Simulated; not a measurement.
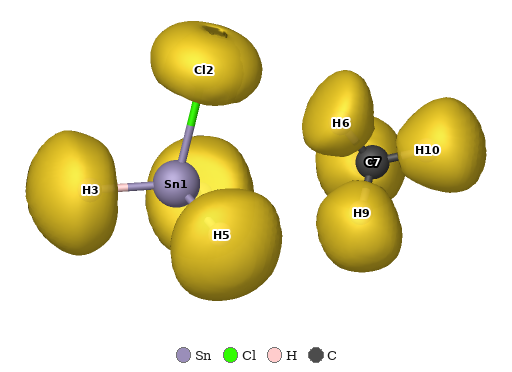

Figure. ClH₃Sn···CH₄. Isosurface of the electron localisation function at 0.85 (yellow), seen at an oblique angle. Only the valence region is drawn (cores and ρ < 0.01 e/Å³ removed).

Core potentials replace the inner electrons of Sn.

All numbers below come from RKS r2SCAN/def2-SVP.

Input file:

```
crystal:
  periodic: [false, false, false]
  atoms:
    - { symbol: Sn, position_ang: [-0.591318, 0.167427, -1.642904] }
    - { symbol: Cl, position_ang: [1.743549, -0.376104, -1.688705] }
    - { symbol: H, position_ang: [-1.077303, 0.082234, -3.280161] }
    - { symbol: H, position_ang: [-1.361102, -1.011378, -0.684498] }
    - { symbol: H, position_ang: [-0.696786, 1.752228, -1.021531] }
    - { symbol: H, position_ang: [1.135885, -0.09568, 0.859315] }
    - { symbol: C, position_ang: [0.39863, -0.121358, 1.655851] }
    - { symbol: H, position_ang: [-0.089126, -1.105317, 1.672312] }
    - { symbol: H, position_ang: [-0.360005, 0.659849, 1.510096] }
    - { symbol: H, position_ang: [0.897376, 0.048098, 2.620326] }
basis:
  gaussian: { orbitals: def2-SVP }
hamiltonian:
  xc: r2scan
relax:
  f_tol: 0.03
  max_steps: 50
output:
  orbitals: {}
```

Command:

```sh
dft run input.yaml --threads 2 --pin off --max-ram 3072MiB --backend cpu --events-out ev --progress --plain --runs-dir out
```

The fields are those of the relaxed geometry.

Q: Describe the localisation domains.

A: The ELF exceeds this value in seven regions around hydrogen nuclei and one region wrapped around Cl (its valence shell).

Values along some short contacts:
C7···Sn1 (3.96 Å): the ELF dips to about 0 between them; a weak contact between the two molecules. Sn–Cl (2.37 Å): the ELF peaks at about 0.85 in the valence shell of Cl, 0.8 Å from its nucleus, and drops to about 0.15 between the two atoms.

Run time: the r2SCAN/def2-SVP relaxation behind this (10 atoms in its input) needed 42 s on 2 threads of Arm Neoverse N1, with a peak memory of 0.15 GiB. The host was shared, and the program was a development build.
